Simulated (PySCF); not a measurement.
**BFH4Si (SMILES FB[SiH3]): density, localisation and related maps**

```yaml
atoms:
  - { symbol: B, position_ang: [-1.4145, 0.6423, 1.0012] }
  - { symbol: F, position_ang: [-1.9893, 1.8285, 1.1545] }
  - { symbol: Si, position_ang: [-0.7827, 0.0226, -0.8386] }
  - { symbol: H, position_ang: [-1.2895, -0.0235, 1.9933] }
  - { symbol: H, position_ang: [-1.0788, 0.9934, -1.9282] }
  - { symbol: H, position_ang: [0.6907, -0.2101, -0.7999] }
  - { symbol: H, position_ang: [-1.4246, -1.2809, -1.1761] }
```

Geometry: B3LYP/6-31G*.

All numbers below come from Gaussian-basis quantum chemistry of an isolated molecule with PySCF, energy and nuclear gradient, functional PBE0 in PySCF 2.14.0.

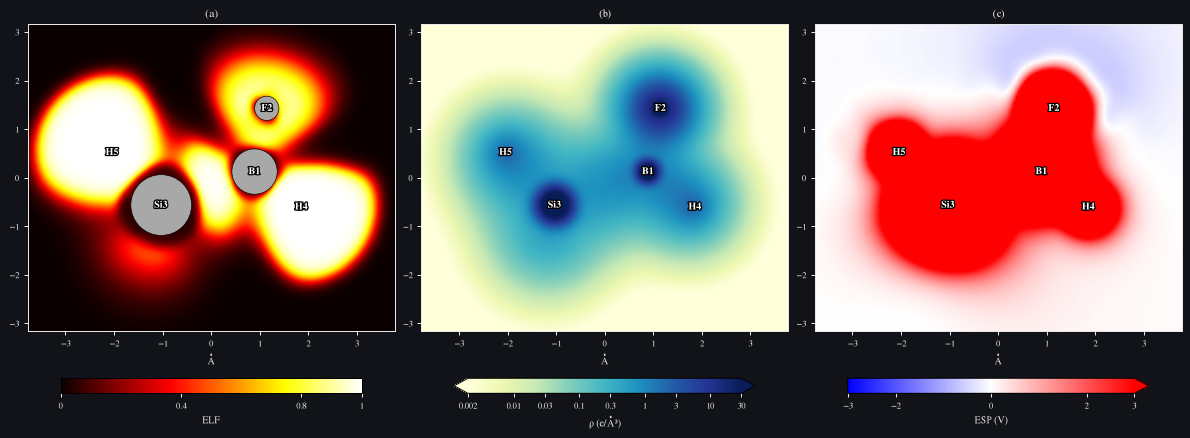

Figure 1. (a) ELF; (b) electron density; (c) electrostatic potential on the plane of atoms B1, Si3 and H5. Grey discs cover the atomic cores in the ELF map.

### Describe what can be read from this map.

- Atoms in the plane: B, F, Si and H.
- B–F (1.33 Å): ρ is about 2.2 e/Å³ halfway; the ELF peaks at about 0.85 between the atoms (a polar covalent bond).
- Si–B (2.04 Å): ρ at the midpoint is about 0.79 e/Å³; the ELF peaks at about 1 between the atoms (a shared electron pair).
- B–H (1.20 Å): the density is about 1.3 e/Å³ at the midpoint; the ELF climbs to about 1 towards the hydrogen, as it does in any bond to H (a covalent bond by its length).
- Si–H (1.49 Å): ρ is about 0.79 e/Å³ halfway; the ELF climbs to about 1 towards the hydrogen.
- The ELF also peaks beside F2, away from the bonds: lone-pair regions.
- In this plane, outside the dense part of the molecule, the potential is most negative (−0.6 V) near F2.

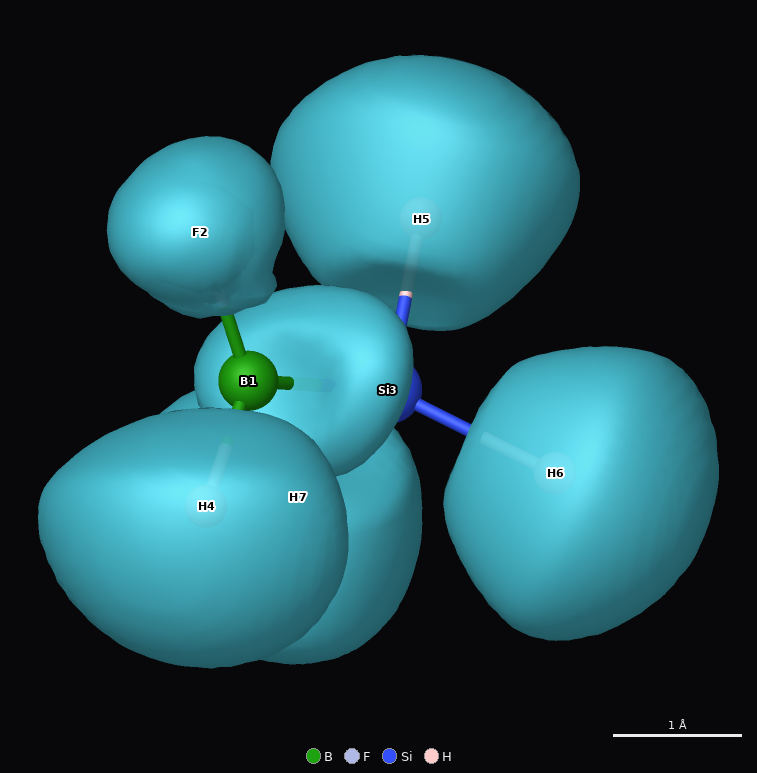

Figure 2. Isosurface of the ELF at 0.8 (cyan), seen at an oblique angle. Only the valence region is drawn (cores and ρ < 0.01 e/Å³ removed).

### What do the ELF domains correspond to?

The surface consists of one region between bonded B–Si atoms (shared pairs), four regions around hydrogen nuclei and one region on F in which the atom's valence shell and bonds are merged.

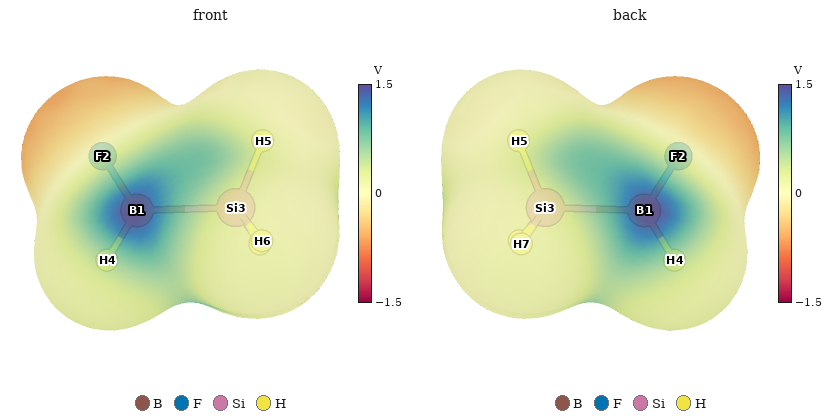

Figure 3. The molecular electrostatic potential painted on the density surface at 0.001 e/bohr³, seen from the front and from behind; the colour scale runs from red (negative) to blue (positive).

### Where is the surface potential most negative and most positive?

The most negative region (about −0.6 V) lies over F2, the most positive (about +1.4 V) over B1.

The PySCF run behind this (7 atoms in its input) needed 9.9 s (wall time) on 2 threads of Arm Neoverse V2. The host was shared, so the time is rough.
